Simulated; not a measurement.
**PtSe2: band gap under strain**

How does strain move the band edges of PtSe2 in the CdI2-type structure, and do the functionals agree on it? States: -1.4 % equal strain in all directions; -3.6 % shear in the xy plane; -3.4 % biaxial strain in x and y, z held.

The runs shown are made with an electronic-structure code. PAW datasets, plane waves. Spin-unpolarised throughout; all numbers are computed.

## 1. The structure to begin with

The unstrained cell was relaxed with r2SCAN+rVV10; in each strained cell the atoms were relaxed again with r2SCAN+rVV10. Names of k-points are those of the unstrained zone, where strain can split equivalent points. First state: -1.4 % equal strain in all directions.

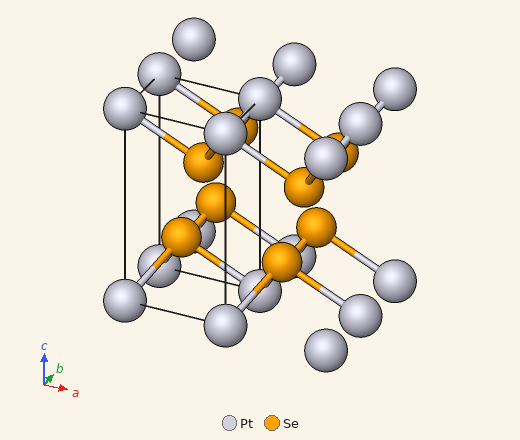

View slightly off an axis; platinum light grey, selenium orange. 2×2×1 cells are drawn.

Structure file:

Space group P-3m1 (No. 164). a = 3.677 Å, b = 3.677 Å, c = 5.204 Å, α = 90.00°, β = 90.00°, γ = 120.00°
```
atom  site  symmetry       x       y       z
  Pt    1a      -3m.  0.0000  0.0000  0.0000
  Se    2d       3m.  0.3333  0.6667  0.2538
```

## 2. -1.4 % equal strain in all directions: PBE

File input.yaml:

```yaml
crystal:
  lattice:
    - [3.676822121, 0.0, 0.0]
    - [-1.8384110605, 3.184221362, 0.0]
    - [0.0, 0.0, 5.2038041547]
  atoms:
    - { symbol: Pt, position: [0.0, 0.0, 0.0] }
    - { symbol: Se, position: [0.3333333333, 0.6666666667, 0.2538240282] }
    - { symbol: Se, position: [0.6666666667, 0.3333333333, 0.7461759718] }
kpoints:
  mp_grid: { grid: [12, 12, 6] }
  band_path:
    path:
      - [0.0, 0.0, 0.0]
      - [0.5, 0.0, 0.0]
      - [0.3333333333, 0.3333333333, 0.0]
      - [0.0, 0.0, 0.5]
      - [0.5, 0.0, 0.5]
      - [0.3333333333, 0.3333333333, 0.5]
      - [0.3, 0.3, 0.0]
      - [0.0, 0.25, 0.3333333333]
    npoints: 1
hamiltonian:
  xc: pbe
scf:
  occupations: { method: fermi_dirac, width: 0.02 }
  n_extra_bands: 4
output:
  forces: true
  stress: true
  eigenvalues: true
  write_density: true
  write_potential: true
  elf: true
  volumetric_format: npy
```

The run is started by

```
dft run input.yaml --threads 4 --pin off --max-ram 3686MiB --backend cpu --events-out ev --progress --plain --runs-dir out
```

The log of the run:

```text
Warning: RAYON_NUM_THREADS=4 ignored (pool sized by the plan → 4); use --threads N
scf.n_extra_bands = 4 over 25 filled bands (N_el = 50.0): the run solves 29 bands
Engine: dft, x86_64-unknown-linux-gnu
Pseudopotentials: kind: paw
Pseudopotential: Pt, paw, valence charge 18, recommended cutoff 420 eV (normal), Pt.paw
Pseudopotential: Se, paw, valence charge 16, recommended cutoff 420 eV (normal), Se.paw
Functional definition: PBE
  parameter kappa = 0.804
  parameter beta = 0.06672455060314922
  exchange = pbe_x(kappa = kappa, mu = beta*pi^2/3)
  correlation = pbe_c(beta = beta)
Crystal: 3 atoms, lattice volume = 60.925 Å³
Basis set: ecut = 420 eV, 1169 PW (Γ), exchange–correlation on 50×50×72 points (8 copies of the dense FFT grid, shifted against one another)
Bands: 29, of which v1, the nominal top of the filled ones, is band 25 counted from 1 (24 counted from 0)
Symmetry: 12 space group operations
Space group: P-3m1 (ITA 164), of the structure as read, at distance tolerance 3.9e-5 Å
k-points: 100 of 864
Non-local potential: Pt, projectors of the file, l = 0: 3, l = 1: 2, l = 2: 2, l = 3: 1
Non-local potential: Se, projectors of the file, l = 0: 2, l = 1: 2, l = 2: 3, l = 3: 1
PAW form: soft (Blöchl's): semilocal exchange-correlation on the pseudo side does not see the compensation charge
PAW one-centre angular grid: Pt, 590 points (default); XC on 64 Gauss nodes
PAW one-centre angular grid: Se, 590 points (default); XC on 64 Gauss nodes
Initial density: superposition of atomic densities (neutral atoms: chi_scale 0, normalization atom), corrected by the library's trained network
Initial wavefunctions: pseudopotential atomic-orbital guess
Functional: x = pbe(κ = 0.804, μ = 0.2195149727645171), c = pbe(β = 0.06672455060314922)
SCF iter   1: F=—  HF=-23462.241221 eV  |F-HF|=—  |Δ(HF+E_count)|=         —  Δρ=3.50e-3  dr2=6.22e-3  ethr=1.77e-3  ⟨swp⟩=6.1  Hψ=11069  notcnv=0
preconditioner: auto → LDOS  [insulator: Δε(μ)=0.067 eV  Ē_g=9.301 eV  σ=0.020 eV  W_gap=0.67  n_scr=22 (ndim 8)  ℏωp=22.3 eV  f_vac=0.033  D(μ)=0.54/eV (n_scr^D=2)  ε∞_Penn≈6.8  β→1.0]
SCF iter   2: F=—  HF=-23462.243746 eV  |F-HF|=—  |Δ(HF+E_count)|=   2.53e-3  Δρ=2.43e-3  dr2=6.11e-3  ethr=1.24e-5  ⟨swp⟩=2.0  Hψ=5197  notcnv=0
SCF iter   3: F=—  HF=-23462.242661 eV  |F-HF|=—  |Δ(HF+E_count)|=   1.09e-3  Δρ=4.43e-4  dr2=1.60e-4  ethr=1.22e-5  ⟨swp⟩=2.0  Hψ=4090  notcnv=0
SCF iter   4: F=—  HF=-23462.242631 eV  |F-HF|=—  |Δ(HF+E_count)|=   2.99e-5  Δρ=4.03e-5  dr2=9.67e-7  ethr=3.19e-7  ⟨swp⟩=2.0  Hψ=4866  notcnv=0
SCF iter   5: F=—  HF=-23462.242605 eV  |F-HF|=—  |Δ(HF+E_count)|=   2.58e-5  Δρ=8.12e-6  dr2=5.57e-8  ethr=1.93e-9  ⟨swp⟩=2.0  Hψ=5200  notcnv=0
SCF iter   6: F=-23462.242605 eV  HF=-23462.242605 eV  |F-HF|=6.90e-9  |Δ(HF+E_count)|=   1.26e-8  Δρ=2.89e-6  dr2=9.35e-9  ethr=1.11e-10  ⟨swp⟩=5.8  Hψ=18736  notcnv=0
SCF 1 converged in 6 iterations: F = -23462.242605 eV  dr2 = 9.35e-9
NSCF: frozen V_eff on 8 k-points
SCF converged after 6 iterations
Free energy (F): -23462.242605 eV
Harris-Foulkes:  -23462.242605 eV  (|F-HF|=6.90e-9)
Internal energy: -23462.241648 eV  (E = F + TS)
E sigma→0 (E₀):  -23462.242127 eV
Entropy (-TS):   -0.000958 eV (-0.319 meV/atom)
Fermi energy:    13.305769 eV
--- Per-component energies (eV) ---
  E_band       = -959.037044
  E_kinetic    = 876.170848
  E_local      = -6801.678307  (includes V_loc(G=0)·N_el)
  E_nonlocal   = -990.572919
  E_hartree    = 3155.477952
  E_xc         = -471.289187
  E_vxc        = -500.726984  (∫ρ·V_xc dr)
  E_paw        = -13277.841475  (= ΣΔE_a)
  E_vpaw       = 146.817851  (= ΣTr[D̂ρ^β])
  E_aug_tail   = -0.000954  (compensation charges beyond the density's cutoff)
  E_ewald      = -5952.507605
  E_smearing   = -0.000958  (= −TS)
  E_closure    = 0.000000  (closes the sum)
  Σ components = -23462.242605   (vs F -23462.242605, Δ=0.00e0)
--- Forces (eV/Å), atoms counted from 1 ---
  atom   1  Pt    -0.00000000    -0.00000000     0.00000000
  atom   2  Se     0.00000000    -0.00000000     0.21183009
  atom   3  Se    -0.00000000     0.00000000    -0.21183009
  max |Σ_I F_I| component: 4.63e-18 eV/Å
--- Stress (GPa, compression-positive) ---
        8.398343       0.000000       0.000000
        0.000000       8.398343       0.000000
        0.000000       0.000000       4.095360
  P = ⅓ Tr σ = 6.9640 GPa (69.640 kbar)
--- Band table (eV; the first three rows and the last of 100) ---
  k-point 0: bands = ["-86.2598", "-40.4885", "-40.4885", "-40.4607", "-35.2470", "-35.2470", "-35.2447", "-35.2447", "-35.2345", "-35.2345", "-35.2303", "-35.2303", "-35.2266", "-35.2262", "-2.3700", "0.2533", "5.9905", "6.9582", "6.9582", "9.2680", "9.2680", "10.5259", "12.3198", "12.3198", "13.5881", "14.7486", "14.7486", "17.0647", "17.5320"]
  k-point 1: bands = ["-86.2598", "-40.4885", "-40.4885", "-40.4607", "-35.2469", "-35.2469", "-35.2447", "-35.2447", "-35.2343", "-35.2343", "-35.2305", "-35.2305", "-35.2267", "-35.2262", "-2.2703", "0.0173", "6.3483", "6.9695", "6.9695", "9.2619", "9.2619", "10.5034", "12.2005", "12.2005", "12.9672", "14.9497", "14.9497", "17.2574", "18.1608"]
  k-point 2: bands = ["-86.2598", "-40.4885", "-40.4885", "-40.4607", "-35.2467", "-35.2467", "-35.2448", "-35.2448", "-35.2337", "-35.2337", "-35.2312", "-35.2312", "-35.2267", "-35.2261", "-2.0060", "-0.4879", "6.9923", "6.9923", "7.1569", "9.2504", "9.2504", "10.3822", "11.9253", "11.9929", "11.9929", "15.3442", "15.3442", "17.7564", "19.2085"]
  k-point 99: bands = ["-86.2595", "-40.4972", "-40.4972", "-40.4598", "-35.2460", "-35.2458", "-35.2458", "-35.2447", "-35.2332", "-35.2323", "-35.2323", "-35.2323", "-35.2258", "-35.2258", "-0.3422", "-0.3422", "6.8678", "6.8678", "7.0331", "8.7180", "8.7180", "9.0205", "9.6370", "10.7869", "10.7869", "15.1920", "15.1920", "19.8004", "20.2796"]
```

Wall time 1.5 s (4 threads of an x86-64 CPU, shared host); peak memory 0.57 GiB.

At the PBE level the bands overlap by 0.34 eV: a metal or semimetal.

Levels at the named points, in eV from the top of band v (v: the last filled band by count, c: the next):

```tsv
point	v−1	v	c	c+1
Γ	-1.27	0.00	1.16	1.16
M	-3.64	-3.27	0.34	1.96
K	-2.06	-2.06	-0.34	-0.34
A	-1.69	-1.69	1.96	1.96
L	-2.96	-1.84	0.65	1.32
H	-2.80	-2.80	1.60	1.60
```

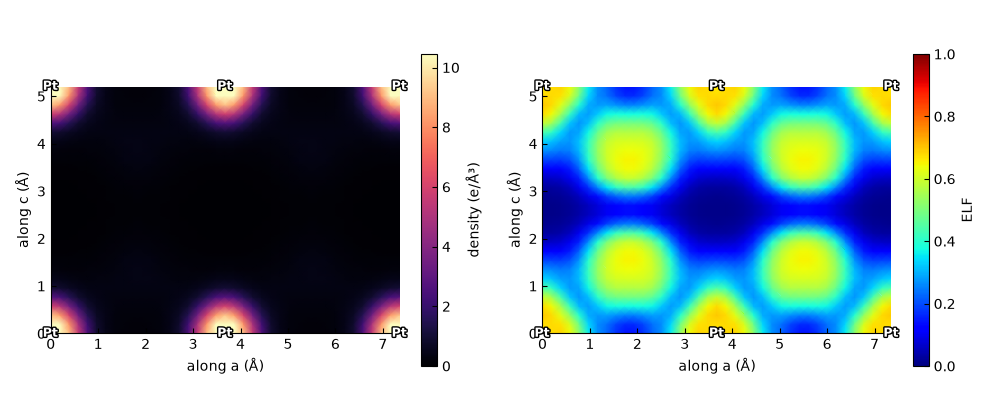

Density (left) and ELF (right) in a lattice plane of the grid's cell (edges 3.68 and 5.20 Å, at 0.000 of the third edge), which holds Pt. Only atoms in the plane are labelled; the density scale stops at 10.45 e/Å³. Both are smooth fields of the valence electrons: close to the nuclei they are not physical.

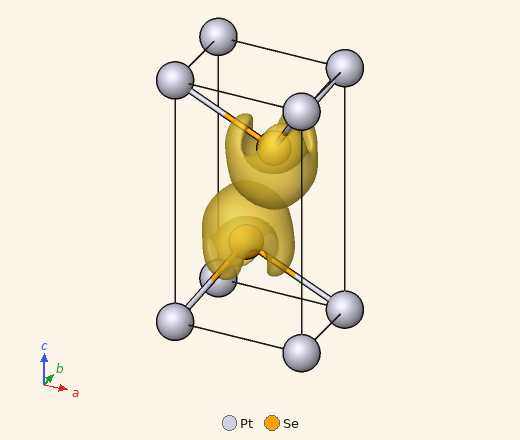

Surface of ELF = 0.74, drawn in one cell.

The highest ELF values outside the cores: 0.87 beside Se, off the lines to its neighbours, 0.8 Å from Se; 0.80 on the Se–Pt line, 0.9 Å from Se; 0.80 in the shell around Se, 0.8 Å from Se.

## 3. -1.4 % equal strain in all directions: r2SCAN

input.yaml: that of step 2 with these lines changed.

```diff
@@ -23,3 +23,3 @@
 hamiltonian:
-  xc: pbe
+  xc: r2scan
 scf:
@@ -31,5 +31 @@
   eigenvalues: true
-  write_density: true
-  write_potential: true
-  elf: true
-  volumetric_format: npy
```

The run is started by

```
dft run input.yaml --threads 4 --pin off --max-ram 3686MiB --backend cpu --events-out ev --progress --plain --runs-dir out
```

The log of the run, cut to the lines that bear on the results:

```text
Warning: RAYON_NUM_THREADS=4 ignored (pool sized by the plan → 4); use --threads N
scf.n_extra_bands = 4 over 25 filled bands (N_el = 50.0): the run solves 29 bands
[...]
[... 1 set-up line as earlier in the session ...]
Pseudopotential: Pt, paw, valence charge 18, recommended cutoff 500 eV (meta_gga), Pt.paw
Pseudopotential: Se, paw, valence charge 16, recommended cutoff 500 eV (meta_gga), Se.paw
Functional definition: r2SCAN
[...]
Crystal: 3 atoms, lattice volume = 60.925 Å³
Basis set: ecut = 500 eV, 1543 PW (Γ), exchange–correlation on 108×108×160 points (64 copies of the dense FFT grid, shifted against one another)
Bands: 29, of which v1, the nominal top of the filled ones, is band 25 counted from 1 (24 counted from 0)
[... 2 set-up lines as earlier in the session ...]
k-points: 100 of 864
[...]
SCF iter   1: F=—  HF=-23494.301986 eV  |F-HF|=—  |Δ(HF+E_count)|=         —  Δρ=6.83e-3  dr2=1.23e-2  dr2_τ=5.79e-2  ethr=1.77e-3  ⟨swp⟩=6.2  Hψ=11105  notcnv=0
[...]
SCF iter   8: F=-23494.338811 eV  HF=-23494.338811 eV  |F-HF|=3.18e-9  |Δ(HF+E_count)|=   6.89e-8  Δρ=2.64e-6  dr2=3.91e-9  dr2_τ=8.40e-11  ethr=2.00e-10  ⟨swp⟩=4.4  Hψ=9811  notcnv=0
[...]
NSCF: frozen V_eff on 8 k-points
SCF converged after 8 iterations
Free energy (F): -23494.338811 eV
[...]
E sigma→0 (E₀):  -23494.338624 eV
Entropy (-TS):   -0.000373 eV (-0.124 meV/atom)
Fermi energy:    13.145566 eV
[...]
--- Forces (eV/Å), atoms counted from 1 ---
  atom   1  Pt    -0.00000000     0.00000000     0.00000000
  atom   2  Se    -0.00000000    -0.00000000    -0.03510782
  atom   3  Se     0.00000000     0.00000000     0.03510782
[...]
--- Stress (GPa, compression-positive) ---
        5.441626       0.000000       0.000000
        0.000000       5.441626      -0.000000
        0.000000       0.000000       2.806448
  P = ⅓ Tr σ = 4.5632 GPa (45.632 kbar)
--- Band table (eV; the first three rows and the last of 100) ---
[...]
```

Run time: 2.7 s. Hardware: 4 threads of an x86-64 CPU, shared host; peak memory 0.7 GiB.

With r2SCAN the last filled band overlaps the next by 0.20 eV, so there is no gap.

Stress along x, y, z: 5.44, 5.44, 2.81 GPa (compression positive).

## 4. -1.4 % equal strain in all directions: HSE06

input.yaml: that of step 3 with these lines changed.

```diff
@@ -10,3 +10,3 @@
 kpoints:
-  mp_grid: { grid: [12, 12, 6] }
+  mp_grid: { grid: [6, 6, 4] }
   band_path:
@@ -23,3 +23,3 @@
 hamiltonian:
-  xc: r2scan
+  xc: hse06
 scf:
```

The run is started by

```
dft run input.yaml --threads 4 --pin off --max-ram 3686MiB --backend cpu --events-out ev --progress --plain --runs-dir out
```

The log of the run, cut to the lines that bear on the results:

```text
Warning: output.stress: scf.convergence.dr2_threshold = 1e-7 eV (the SCF's general default) is looser than the 3e-10 eV advised for a printed stress (1e-10 eV for each atom of the cell: 3). What an SCF threshold leaves in a stress goes as its square root, and in the free energy as the [...]
Warning: output.stress: scf.exx.energy_threshold = 1e-6 eV is looser than the 3e-8 eV advised for a stress under a hybrid functional (1e-8 eV for each atom of the cell: 3). Every SCF of the exchange loop can meet its threshold on dr2 while the loop round them stops early: no threshold on [...]
Warning: RAYON_NUM_THREADS=4 ignored (pool sized by the plan → 4); use --threads N
scf.n_extra_bands = 4 over 25 filled bands (N_el = 50.0): the run solves 29 bands
[...]
[... 3 set-up lines as earlier in the session ...]
Functional definition: HSE06
[...]
Crystal: 3 atoms, lattice volume = 60.925 Å³
Basis set: ecut = 420 eV, 1169 PW (Γ), exchange–correlation on 50×50×72 points (8 copies of the dense FFT grid, shifted against one another)
[...]
Frozen-core exchange: fock
[...]
SCF iter   3: F=-23467.511965 eV  HF=-23467.511965 eV  |F-HF|=1.86e-10  |Δ(HF+E_count)|=   1.18e-9  Δρ=2.08e-6  dr2=4.38e-10  ethr=1.43e-11  ⟨swp⟩=3.1  Hψ=1442  notcnv=0
[...]
hybrid outer 3: dexx = +3.074e-9 eV, tail = 1.05e-9 eV, Δε = 1.62e-4 eV (about 2.63e-5 eV left of the loop's levels), ΔF = 5.24e-4 eV/Å (tail 2.40e-4)
NSCF: frozen V_eff on 8 k-points
hybrid SCF converged: 3 outer / 15 inner (+8 warm-up), last move |dexx| = 3.07e-9 eV, tail = 1.05e-9 eV
Stability not checked: this state was not tested for a lower state beside it, because the functional holds exact exchange (a hybrid, or Hartree-Fock), whose exchange loop this test does not read (fock_operator; see scf.lower_state_search)
Free energy (F): -23467.511965 eV
Frozen-core exchange: fock
[...]
E sigma→0 (E₀):  -23467.511613 eV
Entropy (-TS):   -0.000704 eV (-0.235 meV/atom)
Fermi energy:    13.319461 eV
[...]
--- Forces (eV/Å), atoms counted from 1 ---
  atom   1  Pt     0.00000000     0.00000000     0.00000000
  atom   2  Se    -0.00000000    -0.00000000    -0.29767140
  atom   3  Se     0.00000000     0.00000000     0.29767140
[...]
--- Stress (GPa, compression-positive) ---
        3.287943       0.000000       0.000000
        0.000000       3.287943      -0.000000
        0.000000       0.000000       0.881211
  P = ⅓ Tr σ = 2.4857 GPa (24.857 kbar)
--- Band table (eV; the first three rows and the last of 24) ---
[...]
```

It took 33 s on 4 threads of an x86-64 CPU, shared host; peak memory 1.9 GiB.

HSE06: no gap; the band counted as the lowest empty one dips 0.05 eV below the top of the last filled one.

## 5. -3.6 % shear in the xy plane: PBE

The symmetry is P-1 (No. 2, triclinic); conventional cell a = 3.671 Å, b = 3.729 Å, c = 5.277 Å, α = 90.0°, β = 90.0°, γ = 118.4°, 21.17 Å³ an atom. Near Pt stand 6 Se at 2.50–2.53 Å; near Se stand 3 Pt at 2.50–2.53 Å.

File input.yaml:

```yaml
crystal:
  lattice:
    - [3.728650361, -0.067302139, 0.0]
    - [-1.9226105426, 3.262757004, 0.0]
    - [0.0, 0.0, 5.2771566319]
  atoms:
    - { symbol: Pt, position: [0.0, 0.0, 0.0] }
    - { symbol: Se, position: [0.3279683689, 0.6664273184, 0.2463688521] }
    - { symbol: Se, position: [0.6720316311, 0.3335726816, 0.7536311479] }
kpoints:
  mp_grid: { grid: [12, 12, 6] }
  band_path:
    path:
      - [0.0, 0.0, 0.0]
      - [0.5, 0.0, 0.0]
      - [0.3333333333, 0.3333333333, 0.0]
      - [0.0, 0.0, 0.5]
      - [0.5, 0.0, 0.5]
      - [0.3333333333, 0.3333333333, 0.5]
      - [0.3, 0.3, 0.0]
      - [0.0, 0.25, 0.3333333333]
    npoints: 1
hamiltonian:
  xc: pbe
scf:
  occupations: { method: fermi_dirac, width: 0.02 }
  n_extra_bands: 4
output:
  forces: true
  stress: true
  eigenvalues: true
```

The run is started by

```
dft run input.yaml --threads 4 --pin off --max-ram 3686MiB --backend cpu --events-out ev --progress --plain --runs-dir out
```

The log of the run:

```text
Warning: RAYON_NUM_THREADS=4 ignored (pool sized by the plan → 4); use --threads N
scf.n_extra_bands = 4 over 25 filled bands (N_el = 50.0): the run solves 29 bands
[... 9 set-up lines as earlier in the session ...]
Crystal: 3 atoms, lattice volume = 63.517 Å³
Basis set: ecut = 420 eV, 1241 PW (Γ), exchange–correlation on 50×54×72 points (8 copies of the dense FFT grid, shifted against one another)
Bands: 29, of which v1, the nominal top of the filled ones, is band 25 counted from 1 (24 counted from 0)
Symmetry: 2 space group operations
Space group: P-1 (ITA 2), of the structure as read, at distance tolerance 4.0e-5 Å
k-points: 436 of 864
[... 8 set-up lines as earlier in the session ...]
SCF iter   1: F=—  HF=-23462.298328 eV  |F-HF|=—  |Δ(HF+E_count)|=         —  Δρ=3.17e-3  dr2=5.24e-3  ethr=1.77e-3  ⟨swp⟩=6.0  Hψ=48040  notcnv=0
preconditioner: auto → LDOS  [metal: Δε(μ)=0.022 eV  Ē_g=9.140 eV  σ=0.020 eV  W_gap=0.27  n_scr=22 (ndim 8)  ℏωp=21.9 eV  f_vac=0.050  D(μ)=0.55/eV (n_scr^D=2)  β→1.0]
SCF iter   2: F=—  HF=-23462.300918 eV  |F-HF|=—  |Δ(HF+E_count)|=   2.59e-3  Δρ=2.33e-3  dr2=5.36e-3  ethr=1.05e-5  ⟨swp⟩=2.0  Hψ=25230  notcnv=0
SCF iter   3: F=—  HF=-23462.299960 eV  |F-HF|=—  |Δ(HF+E_count)|=   9.59e-4  Δρ=5.70e-4  dr2=3.02e-4  ethr=1.05e-5  ⟨swp⟩=2.0  Hψ=18171  notcnv=0
SCF iter   4: F=—  HF=-23462.299903 eV  |F-HF|=—  |Δ(HF+E_count)|=   5.64e-5  Δρ=6.29e-5  dr2=4.19e-6  ethr=6.03e-7  ⟨swp⟩=2.0  Hψ=15658  notcnv=0
SCF iter   5: F=—  HF=-23462.299876 eV  |F-HF|=—  |Δ(HF+E_count)|=   2.69e-5  Δρ=2.22e-5  dr2=8.07e-7  ethr=8.39e-9  ⟨swp⟩=3.0  Hψ=23142  notcnv=0
SCF iter   6: F=-23462.299876 eV  HF=-23462.299876 eV  |F-HF|=6.84e-10  |Δ(HF+E_count)|=   2.03e-7  Δρ=4.05e-6  dr2=1.02e-8  ethr=2.00e-10  ⟨swp⟩=3.0  Hψ=52329  notcnv=0
SCF 1 converged in 6 iterations: F = -23462.299876 eV  dr2 = 1.02e-8
NSCF: frozen V_eff on 8 k-points
SCF converged after 6 iterations
Free energy (F): -23462.299876 eV
Harris-Foulkes:  -23462.299876 eV  (|F-HF|=6.84e-10)
Internal energy: -23462.299123 eV  (E = F + TS)
E sigma→0 (E₀):  -23462.299499 eV
Entropy (-TS):   -0.000753 eV (-0.251 meV/atom)
Fermi energy:    12.513157 eV
--- Per-component energies (eV) ---
  E_band       = -994.214656
  E_kinetic    = 874.457108
  E_local      = -7038.416568  (includes V_loc(G=0)·N_el)
  E_nonlocal   = -990.552756
  E_hartree    = 3256.623189
  E_xc         = -470.524465
  E_vxc        = -499.686958  (∫ρ·V_xc dr)
  E_paw        = -13277.865753  (= ΣΔE_a)
  E_vpaw       = 146.735321  (= ΣTr[D̂ρ^β])
  E_aug_tail   = -0.000985  (compensation charges beyond the density's cutoff)
  E_ewald      = -5816.018893
  E_smearing   = -0.000753  (= −TS)
  E_closure    = -0.000000  (closes the sum)
  Σ components = -23462.299876   (vs F -23462.299876, Δ=0.00e0)
--- Forces (eV/Å), atoms counted from 1 ---
  atom   1  Pt     0.00000000     0.00000000     0.00000000
  atom   2  Se    -0.02637007     0.00230795     0.16612601
  atom   3  Se     0.02637007    -0.00230795    -0.16612601
  max |Σ_I F_I| component: 0.00e0 eV/Å
--- Stress (GPa, compression-positive) ---
        4.351415       2.001845      -0.630022
        2.001845       4.355948      -0.020483
       -0.630021      -0.020483       2.612611
  P = ⅓ Tr σ = 3.7733 GPa (37.733 kbar)
--- Band table (eV; the first three rows and the last of 436) ---
  k-point 0: bands = ["-86.9771", "-41.2267", "-41.2009", "-41.1424", "-35.9844", "-35.9841", "-35.9824", "-35.9822", "-35.9684", "-35.9651", "-35.9649", "-35.9607", "-35.9571", "-35.9567", "-2.9289", "-0.4535", "5.5250", "6.2232", "6.3064", "8.5143", "8.6562", "9.8941", "11.3441", "11.6149", "12.6872", "14.0060", "14.0224", "16.3510", "16.5131"]
  k-point 1: bands = ["-86.9771", "-41.2267", "-41.2009", "-41.1425", "-35.9843", "-35.9841", "-35.9825", "-35.9822", "-35.9683", "-35.9653", "-35.9648", "-35.9609", "-35.9571", "-35.9567", "-2.8437", "-0.6486", "5.8395", "6.2322", "6.3162", "8.5086", "8.6516", "9.8752", "11.2632", "11.5121", "12.1069", "14.1586", "14.1911", "16.5126", "17.1128"]
  k-point 2: bands = ["-86.9771", "-41.2267", "-41.2009", "-41.1425", "-35.9842", "-35.9840", "-35.9825", "-35.9822", "-35.9680", "-35.9656", "-35.9643", "-35.9614", "-35.9571", "-35.9568", "-2.6269", "-1.0639", "6.2496", "6.3348", "6.5580", "8.4980", "8.6429", "9.7731", "11.0866", "11.1467", "11.3387", "14.4683", "14.5218", "16.9505", "18.1033"]
  k-point 435: bands = ["-86.9769", "-41.2351", "-41.2033", "-41.1423", "-35.9842", "-35.9834", "-35.9829", "-35.9823", "-35.9674", "-35.9666", "-35.9631", "-35.9619", "-35.9569", "-35.9565", "-1.3373", "-0.9880", "5.0582", "6.7391", "6.9259", "7.6157", "8.9936", "9.0975", "9.3055", "9.9464", "10.9433", "13.6214", "13.9161", "16.8747", "17.4172"]
```

It took 4.8 s on 4 threads of an x86-64 CPU, shared host; peak memory 0.9 GiB.

With PBE the last filled band overlaps the next by 0.23 eV, so there is no gap.

Near the gap, in eV above the top of the last filled band v; c is the band after it:

```tsv
point	v−1	v	c	c+1
Γ	-1.07	0.00	1.32	1.34
M	-3.50	-3.07	0.53	1.93
K	-2.05	-1.90	-0.22	-0.10
A	-1.64	-1.43	1.94	2.00
L	-3.09	-1.68	0.82	1.36
H	-2.60	-2.59	1.52	1.63
```

[end of part 1 of 2]
